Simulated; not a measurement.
# LiSe3: one candidate structure, part 3 of 4

Where does LiSe3 go from the start given, A15 type (Pm-3n, No. 223)?

DFT PBE, scalar-relativistic, plane waves, PAW.

## (7) Random kick, then relaxation

Atoms are moved at random (σ = 0.1 Å a coordinate) and the cell is strained at random by about 1.5 %.

Input file input.yaml:

```yaml
crystal:
  lattice:
    - [5.4995567052, -0.0122541846, 0.13475884]
    - [-0.0122541846, 5.373431269, 0.040552126]
    - [0.13475884, 0.040552126, 5.3339091066]
  atoms:
    - { symbol: Li, position: [-0.0174833616, 1.000948328, -0.0205675802] }
    - { symbol: Li, position: [0.5085793524, 0.4740455889, 0.507305253] }
    - { symbol: Se, position: [0.0186990476, 0.4934624192, 0.2744776258] }
    - { symbol: Se, position: [-0.0141761156, 0.492000585, 0.7181960784] }
    - { symbol: Se, position: [0.2797134543, 1.0052319058, 0.5016685707] }
    - { symbol: Se, position: [0.7319776155, 0.0001745646, 0.5058108616] }
    - { symbol: Se, position: [0.4786129091, 0.7761511482, 0.0413038329] }
    - { symbol: Se, position: [0.5140770983, 0.2579854604, -0.0281946422] }
basis:
  ecutwfc: 420
kpoints:
  mp_grid: { grid: [4, 4, 4] }
hamiltonian:
  xc: pbe
scf:
  occupations: { method: gaussian, width: 0.1 }
output:
  forces: true
  stress: true
  eigenvalues: true
relax:
  adjacent_minimum: "off"
  f_tol: 0.015
  max_steps: 120
  cell: { stress_tol: 0.15 }
```

Launch:

```bash
> dft run input.yaml --threads 1 --pin off --max-ram 2560MiB --backend cpu --events-out ev --progress --plain --runs-dir out
```

The log of the run:

```text
Warning: RAYON_NUM_THREADS=1 ignored (pool sized by the plan → 1); use --threads N
Engine: dft, x86_64-unknown-linux-gnu
Pseudopotentials: kind: paw
Pseudopotential: Li, paw, valence charge 3, recommended cutoff 420 eV (normal), Li.paw
Pseudopotential: Se, paw, valence charge 16, recommended cutoff 420 eV (normal), Se.paw
Functional definition: PBE
  parameter kappa = 0.804
  parameter beta = 0.06672455060314922
  exchange = pbe_x(kappa = kappa, mu = beta*pi^2/3)
  correlation = pbe_c(beta = beta)
Crystal: 8 atoms, lattice volume = 157.517 Å³
Basis set: ecut = 420 eV, 3069 PW (Γ), exchange–correlation on 80×72×72 points (8 copies of the dense FFT grid, shifted against one another)
Bands: 62, of which v1, the nominal top of the filled ones, is band 51 counted from 1 (50 counted from 0)
Symmetry: 1 space group operations
Space group: P1 (ITA 1), of the structure as read, at distance tolerance 5.4e-5 Å
k-points: 36 of 64 (time reversal used)
Non-local potential: Li, projectors of the file, l = 0: 3, l = 1: 2, l = 2: 1
Non-local potential: Se, projectors of the file, l = 0: 2, l = 1: 2, l = 2: 3, l = 3: 1
PAW form: soft (Blöchl's): semilocal exchange-correlation on the pseudo side does not see the compensation charge
PAW one-centre angular grid: Li, 110 points (default); XC on 64 Gauss nodes
PAW one-centre angular grid: Se, 590 points (default); XC on 64 Gauss nodes
Initial density: superposition of atomic densities (neutral atoms: chi_scale 0, normalization atom), corrected by the library's trained network
Initial wavefunctions: pseudopotential atomic-orbital guess
Functional: x = pbe(κ = 0.804, μ = 0.2195149727645171), c = pbe(β = 0.06672455060314922)
SCF iter   1: F=—  HF=-33223.886638 eV  |F-HF|=—  |Δ(HF+E_count)|=         —  Δρ=3.60e-3  dr2=4.62e-2  ethr=1.77e-3  ⟨swp⟩=5.9  Hψ=8233  notcnv=0  defer=55
preconditioner: auto → Kerker (q_TF=auto, 2.538 Å⁻¹)  [metal: Δε(μ)=0.003 eV  Ē_g=9.937 eV  σ=0.100 eV  W_gap=0.02  n_scr=34 (ndim 8)  ℏωp=18.2 eV  f_vac=0.001  D(μ)=7.00/eV (n_scr^D=66)]
SCF iter   2: F=—  HF=-33223.882583 eV  |F-HF|=—  |Δ(HF+E_count)|=   4.06e-3  Δρ=2.14e-3  dr2=1.81e-2  ethr=4.53e-5  ⟨swp⟩=1.0  Hψ=2592  notcnv=0  defer=65
SCF iter   3: F=—  HF=-33223.880531 eV  |F-HF|=—  |Δ(HF+E_count)|=   2.05e-3  Δρ=4.85e-4  dr2=9.55e-4  ethr=1.77e-5  ⟨swp⟩=2.5  Hψ=3819  notcnv=0  defer=65
SCF iter   4: F=—  HF=-33223.880112 eV  |F-HF|=—  |Δ(HF+E_count)|=   4.19e-4  Δρ=3.27e-4  dr2=2.72e-4  ethr=9.36e-7  ⟨swp⟩=2.0  Hψ=3921  notcnv=0  defer=65
SCF iter   5: F=—  HF=-33223.880101 eV  |F-HF|=—  |Δ(HF+E_count)|=   1.07e-5  Δρ=8.76e-5  dr2=2.67e-5  ethr=2.66e-7  ⟨swp⟩=2.0  Hψ=3750  notcnv=0  defer=65
SCF iter   6: F=—  HF=-33223.880006 eV  |F-HF|=—  |Δ(HF+E_count)|=   9.50e-5  Δρ=3.56e-5  dr2=5.28e-6  ethr=2.62e-8  ⟨swp⟩=2.0  Hψ=3932  notcnv=0  defer=65
SCF iter   7: F=—  HF=-33223.880005 eV  |F-HF|=—  |Δ(HF+E_count)|=   6.75e-7  Δρ=1.20e-5  dr2=6.11e-7  ethr=5.18e-9  ⟨swp⟩=2.0  Hψ=2596  notcnv=0  defer=65
SCF iter   8: F=—  HF=-33223.880005 eV  |F-HF|=—  |Δ(HF+E_count)|=   7.49e-8  Δρ=6.24e-6  dr2=1.56e-7  ethr=9.80e-11  ⟨swp⟩=10.2  Hψ=11174  notcnv=0
SCF iter   9: F=-33223.880005 eV  HF=-33223.880005 eV  |F-HF|=1.50e-8  |Δ(HF+E_count)|=   7.79e-8  Δρ=2.44e-6  dr2=2.83e-8  ethr=9.80e-11  ⟨swp⟩=5.3  Hψ=7994  notcnv=0
SCF 1 converged in 9 iterations: F = -33223.880005 eV  dr2 = 2.83e-8
relax step   1: F+E_penalty+E_count = -33223.88000514 eV  Δ(F+E_penalty+E_count) = +0.000e0 eV  max|allowed force component| = 5.289e-1 eV/Å  Δτ_max = 0.0000 Å  P = +2.893 GPa  Ω = 157.517 Å³  (9 SCF iters, dr2 threshold 1.00e-7 eV, accepted)
[... from here on, the SCF cycles and remarks between the steps are left out, and one step in 2 is shown ...]
relax step   2: F+E_penalty+E_count = -33224.31497572 eV  Δ(F+E_penalty+E_count) = -4.350e-1 eV  max|allowed force component| = 7.310e-1 eV/Å  Δτ_max = 0.1586 Å  P = -0.407 GPa  Ω = 168.383 Å³  energy of the carried Pulay correction = -5.991e-4 eV  (8 SCF iters, dr2 threshold 8.00e-7 eV, accepted)
relax step   4: F+E_penalty+E_count = -33225.05006244 eV  Δ(F+E_penalty+E_count) = -2.702e-1 eV  max|allowed force component| = 7.442e-1 eV/Å  Δτ_max = 0.1912 Å  P = +1.875 GPa  Ω = 171.980 Å³  energy of the carried Pulay correction = -7.888e-4 eV  (6 SCF iters, dr2 threshold 8.00e-7 eV, accepted)
relax step   6: F+E_penalty+E_count = -33225.56647541 eV  Δ(F+E_penalty+E_count) = -2.354e-1 eV  max|allowed force component| = 4.330e-1 eV/Å  Δτ_max = 0.1908 Å  P = -0.078 GPa  Ω = 181.881 Å³  energy of the carried Pulay correction = -1.290e-3 eV  (7 SCF iters, dr2 threshold 8.00e-7 eV, accepted)
relax step   8: F+E_penalty+E_count = -33226.03666282 eV  Δ(F+E_penalty+E_count) = -2.628e-1 eV  max|allowed force component| = 4.868e-1 eV/Å  Δτ_max = 0.1952 Å  P = +1.108 GPa  Ω = 186.121 Å³  energy of the carried Pulay correction = -1.496e-3 eV  (7 SCF iters, dr2 threshold 8.00e-7 eV, accepted)
relax step  10: F+E_penalty+E_count = -33226.50482333 eV  Δ(F+E_penalty+E_count) = -1.969e-1 eV  max|allowed force component| = 2.779e-1 eV/Å  Δτ_max = 0.1950 Å  P = -0.719 GPa  Ω = 198.268 Å³  energy of the carried Pulay correction = -2.060e-3 eV  (7 SCF iters, dr2 threshold 8.00e-7 eV, accepted)
relax step  12: F+E_penalty+E_count = -33226.69016320 eV  Δ(F+E_penalty+E_count) = -6.693e-2 eV  max|allowed force component| = 1.905e-1 eV/Å  Δτ_max = 0.1674 Å  P = +0.133 GPa  Ω = 192.002 Å³  energy of the carried Pulay correction = -1.774e-3 eV  (7 SCF iters, dr2 threshold 8.00e-7 eV, accepted)
relax step  14: F+E_penalty+E_count = -33226.69708781 eV  Δ(F+E_penalty+E_count) = +9.420e-3 eV  max|allowed force component| = 1.725e-1 eV/Å  Δτ_max = 0.2000 Å  P = -0.061 GPa  Ω = 191.721 Å³  energy of the carried Pulay correction = -1.761e-3 eV  (7 SCF iters, dr2 threshold 8.00e-7 eV, rejected (line search))
relax step  16: F+E_penalty+E_count = -33226.74656040 eV  Δ(F+E_penalty+E_count) = -1.600e-2 eV  max|allowed force component| = 1.770e-1 eV/Å  Δτ_max = 0.1000 Å  P = +0.013 GPa  Ω = 191.010 Å³  energy of the carried Pulay correction = -1.728e-3 eV  (8 SCF iters, dr2 threshold 2.29e-7 eV, accepted)
relax step  18: F+E_penalty+E_count = -33226.80647697 eV  Δ(F+E_penalty+E_count) = -3.810e-2 eV  max|allowed force component| = 2.528e-1 eV/Å  Δτ_max = 0.0963 Å  P = -0.125 GPa  Ω = 188.825 Å³  energy of the carried Pulay correction = -1.625e-3 eV  (8 SCF iters, dr2 threshold 8.00e-7 eV, accepted)
relax step  20: F+E_penalty+E_count = -33226.85411247 eV  Δ(F+E_penalty+E_count) = -9.614e-3 eV  max|allowed force component| = 2.914e-1 eV/Å  Δτ_max = 0.1955 Å  P = +0.163 GPa  Ω = 186.460 Å³  energy of the carried Pulay correction = -1.513e-3 eV  (8 SCF iters, dr2 threshold 8.00e-7 eV, accepted)
relax step  22: F+E_penalty+E_count = -33226.87755764 eV  Δ(F+E_penalty+E_count) = -2.345e-2 eV  max|allowed force component| = 8.264e-2 eV/Å  Δτ_max = 0.0962 Å  P = -0.038 GPa  Ω = 188.833 Å³  energy of the carried Pulay correction = -1.625e-3 eV  (12 SCF iters, accepted)
relax step  24: F+E_penalty+E_count = -33226.88245856 eV  Δ(F+E_penalty+E_count) = -1.382e-3 eV  max|allowed force component| = 2.791e-2 eV/Å  Δτ_max = 0.0243 Å  P = +0.008 GPa  Ω = 189.225 Å³  energy of the carried Pulay correction = -1.644e-3 eV  (8 SCF iters, dr2 threshold 1.55e-7 eV, accepted)
relax step  26: F+E_penalty+E_count = -33226.88305477 eV  Δ(F+E_penalty+E_count) = -4.373e-4 eV  max|allowed force component| = 1.486e-2 eV/Å  Δτ_max = 0.0111 Å  P = -0.008 GPa  Ω = 188.801 Å³  energy of the carried Pulay correction = -1.624e-3 eV  (7 SCF iters, dr2 threshold 3.51e-8 eV, accepted)
relax step  28: F+E_penalty+E_count = -33226.93339588 eV  Δ(F+E_penalty+E_count) = -2.049e-2 eV  max|allowed force component| = 1.148e-1 eV/Å  Δτ_max = 0.0655 Å  P = +0.134 GPa  Ω = 190.448 Å³  energy of the carried Pulay correction = -6.876e-5 eV  (7 SCF iters, dr2 threshold 8.00e-7 eV, accepted)
relax step  30: F+E_penalty+E_count = -33226.97239600 eV  Δ(F+E_penalty+E_count) = -1.275e-2 eV  max|allowed force component| = 1.660e-1 eV/Å  Δτ_max = 0.1080 Å  P = +0.207 GPa  Ω = 195.455 Å³  energy of the carried Pulay correction = -2.909e-4 eV  (7 SCF iters, dr2 threshold 7.72e-7 eV, accepted)
relax step  32: F+E_penalty+E_count = -33226.99088800 eV  Δ(F+E_penalty+E_count) = -9.443e-3 eV  max|allowed force component| = 1.809e-1 eV/Å  Δτ_max = 0.0312 Å  P = +0.114 GPa  Ω = 196.732 Å³  energy of the carried Pulay correction = -3.445e-4 eV  (6 SCF iters, dr2 threshold 8.00e-7 eV, accepted)
relax step  34: F+E_penalty+E_count = -33227.00034596 eV  Δ(F+E_penalty+E_count) = -9.458e-3 eV  max|allowed force component| = 1.024e-1 eV/Å  Δτ_max = 0.0416 Å  P = +0.163 GPa  Ω = 194.934 Å³  energy of the carried Pulay correction = -2.609e-4 eV  (11 SCF iters, accepted)
relax step  36: F+E_penalty+E_count = -33226.99342943 eV  Δ(F+E_penalty+E_count) = +1.108e-2 eV  max|allowed force component| = 2.350e-1 eV/Å  Δτ_max = 0.0688 Å  P = +0.073 GPa  Ω = 196.597 Å³  energy of the carried Pulay correction = -3.315e-4 eV  (8 SCF iters, dr2 threshold 6.26e-8 eV, rejected (line search))
relax step  38: F+E_penalty+E_count = -33227.00567348 eV  Δ(F+E_penalty+E_count) = -3.495e-4 eV  max|allowed force component| = 1.854e-2 eV/Å  Δτ_max = 0.0091 Å  P = -0.004 GPa  Ω = 196.048 Å³  energy of the carried Pulay correction = -3.096e-4 eV  (6 SCF iters, dr2 threshold 3.20e-8 eV, accepted)
relax step  40: F+E_penalty+E_count = -33227.01258490 eV  Δ(F+E_penalty+E_count) = -6.810e-3 eV  max|allowed force component| = 8.954e-3 eV/Å  Δτ_max = 0.0000 Å  P = +0.082 GPa  Ω = 196.095 Å³  stress off target by 2.15e-1 GPa  SCF on the basis re-selected at this cell (its energy is not comparable with the rows above)  (7 SCF iters)
relax step  42: F+E_penalty+E_count = -33227.01541279 eV  Δ(F+E_penalty+E_count) = -1.859e-3 eV  max|allowed force component| = 1.941e-2 eV/Å  Δτ_max = 0.0396 Å  P = -0.024 GPa  Ω = 198.006 Å³  energy of the carried Pulay correction = -8.149e-5 eV  (10 SCF iters, accepted)
relax step  44: F+E_penalty+E_count = -33227.01639873 eV  Δ(F+E_penalty+E_count) = -9.859e-4 eV  max|allowed force component| = 1.654e-2 eV/Å  Δτ_max = 0.0234 Å  P = -0.007 GPa  Ω = 198.368 Å³  energy of the carried Pulay correction = -9.724e-5 eV  (10 SCF iters, accepted)
relax step  46: F+E_penalty+E_count = -33227.01687670 eV  Δ(F+E_penalty+E_count) = -2.974e-4 eV  max|allowed force component| = 1.075e-2 eV/Å  Δτ_max = 0.0113 Å  P = +0.016 GPa  Ω = 198.504 Å³  energy of the carried Pulay correction = -1.031e-4 eV  (6 SCF iters, dr2 threshold 2.12e-8 eV, accepted)
relax step  48: F+E_penalty+E_count = -33227.01804620 eV  Δ(F+E_penalty+E_count) = -8.172e-4 eV  max|allowed force component| = 1.924e-2 eV/Å  Δτ_max = 0.0882 Å  P = +0.000 GPa  Ω = 199.377 Å³  energy of the carried Pulay correction = -1.425e-4 eV  (10 SCF iters, accepted)
relax step  50: F+E_penalty+E_count = -33227.01919196 eV  Δ(F+E_penalty+E_count) = -1.146e-3 eV  max|allowed force component| = 6.130e-2 eV/Å  Δτ_max = 0.0905 Å  P = -0.077 GPa  Ω = 201.039 Å³  energy of the carried Pulay correction = -2.177e-4 eV  (10 SCF iters, accepted)
relax step  52: F+E_penalty+E_count = -33227.01471833 eV  Δ(F+E_penalty+E_count) = +4.474e-3 eV  max|allowed force component| = 1.842e-1 eV/Å  Δτ_max = 0.0472 Å  P = -0.061 GPa  Ω = 201.328 Å³  energy of the carried Pulay correction = -2.298e-4 eV  (11 SCF iters, rejected (line search))
relax step  54: F+E_penalty+E_count = -33227.02143861 eV  Δ(F+E_penalty+E_count) = -1.353e-4 eV  max|allowed force component| = 9.254e-3 eV/Å  Δτ_max = 0.0000 Å  P = -0.034 GPa  Ω = 201.025 Å³  stress off target by 8.05e-2 GPa  SCF on the basis re-selected at this cell (its energy is not comparable with the rows above)  (8 SCF iters)
[... 1 line left out ...]
SCF converged after 8 iterations
Free energy (F): -33227.021439 eV
Harris-Foulkes:  -33227.021439 eV  (|F-HF|=5.09e-11)
Internal energy: -33227.021439 eV  (E = F + TS)
E sigma→0 (E₀):  -33227.021439 eV
Fermi energy:    5.784349 eV
--- Per-component energies (eV) ---
  E_band       = -2706.101175
  E_kinetic    = 747.649797
  E_local      = -16799.722434  (includes V_loc(G=0)·N_el)
  E_nonlocal   = -3634.938825
  E_hartree    = 8156.122500
  E_xc         = -643.813507
  E_vxc        = -612.650835  (∫ρ·V_xc dr)
  E_paw        = -11513.235105  (= ΣΔE_a)
  E_vpaw       = 1281.319779  (= ΣTr[D̂ρ^β])
  E_aug_tail   = -0.003516  (compensation charges beyond the density's cutoff)
  E_ewald      = -9539.080348
  E_smearing   = -0.000000  (= −TS)
  E_closure    = -0.000000  (closes the sum)
  Σ components = -33227.021439   (vs F -33227.021439, Δ=0.00e0)
--- Forces (eV/Å), atoms counted from 1 ---
  atom   1  Li    -0.00925441     0.00231645     0.00333790
  atom   2  Li    -0.00142992     0.00079647    -0.00207895
  atom   3  Se    -0.00686711    -0.00265598     0.00591942
  atom   4  Se     0.00314732     0.00736663    -0.00695364
  atom   5  Se     0.00330475    -0.00023712     0.00253959
  atom   6  Se     0.00459565    -0.00721403     0.00758272
  atom   7  Se     0.00862216     0.00057834    -0.00327374
  atom   8  Se    -0.00211950    -0.00095460    -0.00707242
  max |Σ_I F_I| component: 3.83e-6 eV/Å
--- Stress (GPa, compression-positive) ---
        0.011047      -0.055744       0.011696
       -0.055743      -0.040477      -0.013180
        0.011696      -0.013179      -0.073049
  P = ⅓ Tr σ = -0.0342 GPa (-0.342 kbar)
--- Band table (eV; the first three rows and the last of 36) ---
[... 4 lines left out ...]
--- Relaxed structure (51 steps of the walk, 43 accepted, 3 SCFs on fresh bases) ---
  F+E_penalty+E_count = -33227.02143861 eV   max|allowed force component| = 9.254e-3 eV/Å   (the final SCF, on the basis selected at the relaxed cell)
  cell:  # Å, volume = 201.0247 Å³
    - [5.4993764160897936, 0.9428986294887797, -0.052026076806613364]
    - [0.9158598248360038, 7.688756573844069, 0.40440567077353345]
    - [-0.027294933772288837, 0.4455475129317641, 4.878296839311811]
  atoms:
    - { symbol: Li, position: [-0.23862978984374822, 0.9798242341683546, -0.007040295392960305] }
    - { symbol: Li, position: [0.5207632470686274, 0.5000613286084452, 0.3126662600805493] }
    - { symbol: Se, position: [-0.00818167486200148, 0.5930309022449352, 0.45298458849744727] }
    - { symbol: Se, position: [0.022446174942712935, 0.3924414587667302, 0.8693350609901889] }
    - { symbol: Se, position: [0.3300404708554934, 0.9592234796162782, 0.4673986707588654] }
    - { symbol: Se, position: [0.8603256255229649, -0.0871788069404334, 0.5085604545786003] }
    - { symbol: Se, position: [0.385298022070515, 0.8341153456593989, 0.0339481044064323] }
    - { symbol: Se, position: [0.6279379242454362, 0.3284820579762915, -0.13785284391912223] }
```

Run time: 18 min. Hardware: 1 thread of Intel Xeon 6975P-C (Granite Rapids), shared host; peak memory 0.69 GiB.

Step by step:

| step | energy from step 1 (eV/cell) | largest force component (eV/Å) | pressure (GPa) | volume (Å³) |
| --- | --- | --- | --- | --- |
| 1 | 0.0000 | 0.5289 | 2.89 | 157.52 |
| 2 | -0.4350 | 0.7310 | -0.41 | 168.38 |
| 3 | -0.8998 | 0.5695 | 0.96 | 168.59 |
| 4 | -1.1701 | 0.7442 | 1.88 | 171.98 |
| 5 | -1.4511 | 0.4236 | -0.77 | 181.73 |
| 6 | -1.6865 | 0.4330 | -0.08 | 181.88 |
| 7 | -1.8939 | 0.4603 | 0.81 | 182.87 |
| 8 | -2.1567 | 0.4869 | 1.11 | 186.12 |
| 9 | -2.4279 | 0.4171 | 0.91 | 192.89 |
| 10 | -2.6248 | 0.2779 | -0.72 | 198.27 |
| 11 | -2.7432 | 0.3243 | 0.05 | 196.89 |
| 12 | -2.8102 | 0.1905 | 0.13 | 192.00 |
| 13 | -2.8265 | 0.1910 | 0.19 | 190.12 |
| 14 | -2.8171 | 0.1725 | -0.06 | 191.72 |
| 15 | -2.8506 | 0.0606 | 0.02 | 191.09 |
| 16 | -2.8666 | 0.1770 | 0.01 | 191.01 |
| 17 | -2.8884 | 0.2496 | -0.07 | 190.23 |
| 18 | -2.9265 | 0.2528 | -0.12 | 188.82 |
| 19 | -2.9645 | 0.1196 | -0.18 | 187.90 |
| 20 | -2.9741 | 0.2914 | 0.16 | 186.46 |
| 21 | -2.9228 | 0.5229 | 0.51 | 191.70 |
| 22 | -2.9976 | 0.0826 | -0.04 | 188.83 |
| 23 | -3.0011 | 0.0498 | 0.02 | 188.99 |
| 24 | -3.0025 | 0.0279 | 0.01 | 189.23 |
| 25 | -3.0026 | 0.0237 | 0.05 | 188.35 |
| 26 | -3.0030 | 0.0149 | -0.01 | 188.80 |
| 27 | -3.0329 | 0.0159 | 0.27 | 188.80 |
| 28 | -3.0534 | 0.1148 | 0.13 | 190.45 |
| 29 | -3.0796 | 0.1111 | 0.14 | 192.86 |
| 30 | -3.0924 | 0.1660 | 0.21 | 195.45 |
| 31 | -3.1014 | 0.1826 | -0.01 | 197.87 |
| 32 | -3.1109 | 0.1809 | 0.11 | 196.73 |
| 33 | -3.1091 | 0.1499 | -0.16 | 196.47 |
| 34 | -3.1203 | 0.1024 | 0.16 | 194.93 |
| 35 | -3.1245 | 0.0316 | 0.04 | 195.64 |
| 36 | -3.1134 | 0.2350 | 0.07 | 196.60 |
| 37 | -3.1253 | 0.0226 | 0.01 | 195.96 |
| 38 | -3.1257 | 0.0185 | 0.00 | 196.05 |
| 39 | -3.1258 | 0.0086 | 0.01 | 196.10 |
| 40 | -3.1326 | 0.0090 | 0.08 | 196.10 |
| 41 | -3.1335 | 0.0139 | 0.03 | 196.74 |
| 42 | -3.1354 | 0.0194 | -0.02 | 198.01 |
| 43 | -3.0731 | 0.3698 | 0.63 | 193.66 |
| 44 | -3.1364 | 0.0165 | -0.01 | 198.37 |
| 45 | -3.1366 | 0.0184 | 0.02 | 198.44 |
| 46 | -3.1369 | 0.0107 | 0.02 | 198.50 |
| 47 | -3.1372 | 0.0074 | 0.01 | 198.71 |
| 48 | -3.1380 | 0.0192 | 0.00 | 199.38 |
| 49 | -3.1366 | 0.0580 | 0.02 | 201.05 |
| 50 | -3.1392 | 0.0613 | -0.08 | 201.04 |
| 51 | -3.1336 | 0.1764 | 0.15 | 201.77 |
| 52 | -3.1347 | 0.1842 | -0.06 | 201.33 |
| 53 | -3.1413 | 0.0093 | -0.03 | 201.02 |
| 54 | -3.1414 | 0.0093 | -0.03 | 201.02 |

Step 1 is the start. Steps 27, 40, 54 each repeat the geometry before them on a plane-wave basis chosen anew, so the energy can jump there without any move. Steps 14, 21, 33, 36, 43, 49, 51, 52 were tried and not accepted.

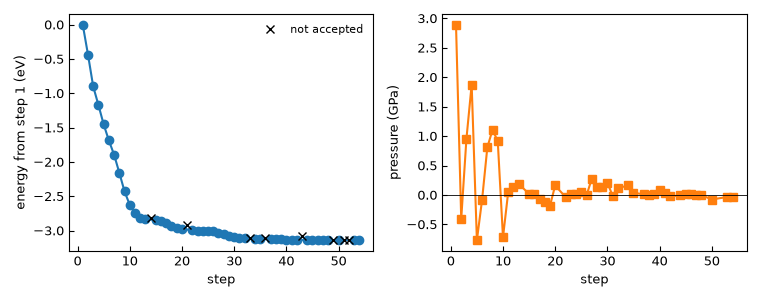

Energy and pressure along the relaxation.

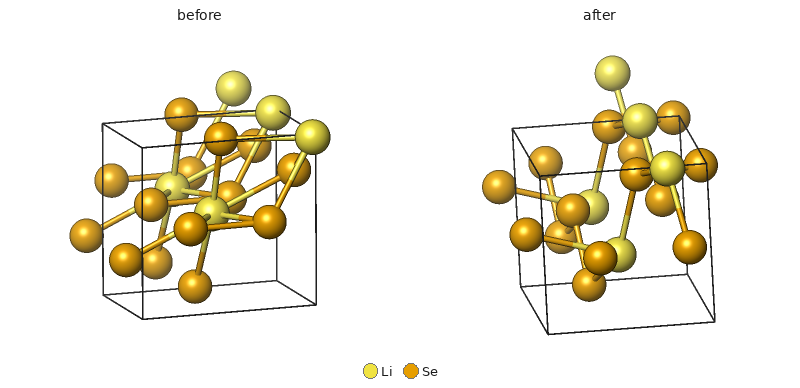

Before and after, at one scale.

|  | before | after | change |
| --- | --- | --- | --- |
| a (Å) | 5.501 | 5.580 | +1.4 % |
| b (Å) | 5.374 | 7.754 | +44.3 % |
| c (Å) | 5.336 | 4.899 | -8.2 % |
| α (°) | 89.14 | 81.87 | -8.2 % |
| β (°) | 87.15 | 89.97 | +3.2 % |
| γ (°) | 90.25 | 73.53 | -18.5 % |
| volume (Å³/atom) | 19.69 | 25.13 | +27.6 % |
| shortest distance (Å) | 2.365 | 2.358 | -0.3 % |
| space group (0.01 Å) | P1 | P1 | same |

Change from the reference: -388.9 meV/atom, +25.6 % in volume, space group P1 at a tolerance of 0.1 Å. It fell into a lower structure: the start was a saddle or a shallow minimum. That structure is relaxed properly next.

## (8) Quick check of gap, pressure and forces (the lower structure)

Input file input.yaml:

```yaml
crystal:
  lattice:
    - [4.8986771329, 0.0, 0.0]
    - [0.0033075007, 5.5798651027, 0.0]
    - [1.0969326607, 2.1974918722, 7.3543924988]
  atoms:
    - { symbol: Li, position: [0.9929597046, 0.7613702102, 0.9798242342] }
    - { symbol: Li, position: [0.3126662601, 0.5207632471, 0.5000613286] }
    - { symbol: Se, position: [0.4529845885, 0.9918183251, 0.5930309022] }
    - { symbol: Se, position: [0.869335061, 0.0224461749, 0.3924414588] }
    - { symbol: Se, position: [0.4673986708, 0.3300404709, 0.9592234796] }
    - { symbol: Se, position: [0.5085604546, 0.8603256255, 0.9128211931] }
    - { symbol: Se, position: [0.0339481044, 0.3852980221, 0.8341153457] }
    - { symbol: Se, position: [0.8621471561, 0.6279379242, 0.328482058] }
basis:
  ecutwfc: 420
kpoints:
  mp_grid: { grid: [4, 4, 4] }
hamiltonian:
  xc: pbe
scf:
  occupations: { method: gaussian, width: 0.1 }
  lower_state_search: "off"
output:
  forces: true
  stress: true
  eigenvalues: true
```

Launch:

```bash
> dft run input.yaml --threads 1 --pin off --max-ram 2560MiB --backend cpu --events-out ev --progress --plain --runs-dir out
```

The log of the run (excerpt; [...] marks lines left out):

```text
Warning: RAYON_NUM_THREADS=1 ignored (pool sized by the plan → 1); use --threads N
[...]
[... 4 set-up lines as earlier in the session ...]
[...]
Crystal: 8 atoms, lattice volume = 201.025 Å³
[...]
  atom   5  Se     0.00250103     0.00319966    -0.00099928
  atom   6  Se     0.00687339     0.00323069    -0.00852548
  atom   7  Se    -0.00326386     0.00862595    -0.00058919
  atom   8  Se    -0.00711444    -0.00217619     0.00006203
[...]
--- Stress (GPa, compression-positive) ---
       -0.075249       0.004360      -0.010569
        0.004360      -0.009172      -0.061634
       -0.010567      -0.061635      -0.018060
  P = ⅓ Tr σ = -0.0342 GPa (-0.342 kbar)
--- Band table (eV; the first three rows and the last of 36) ---
[...]
```

Wall time 16 s (1 thread of Intel Xeon 6975P-C (Granite Rapids), shared host); peak memory 0.62 GiB.

The probe gives pressure 0.0 GPa, largest force 0.01 eV/Å, gap on this mesh none (metal). The gap decides the next run's mesh: 8×8×6 points.

(Continued in part 4 of 4.)
